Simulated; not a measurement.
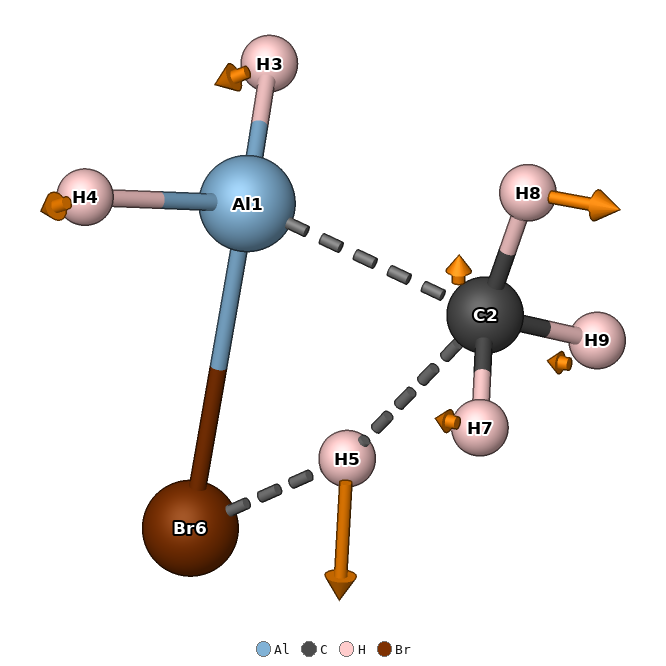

The arrows show one normal mode. Broken sticks mark bonds that form or break. Harmonic vibrations computed with RKS PBE0-D4/def2-TZVP at a stationary point of the same level. It is a saddle point of order 1.

**At what wavenumber does it lie?**

383i cm⁻¹; it is mode 1 of 21 counted from the lowest. It is the reaction coordinate: C2–H5 forms (1.77 Å), Al1–C2 breaks (2.02 Å), H5–Br6 breaks (1.53 Å), or the reverse.

Run time: the PBE0-D4/def2-TZVP vibrational analysis behind this (9 atoms in its input) took 78 s (wall time) on 4 threads of Arm Neoverse V1. The host was shared, so the time is rough. The program was a development build.
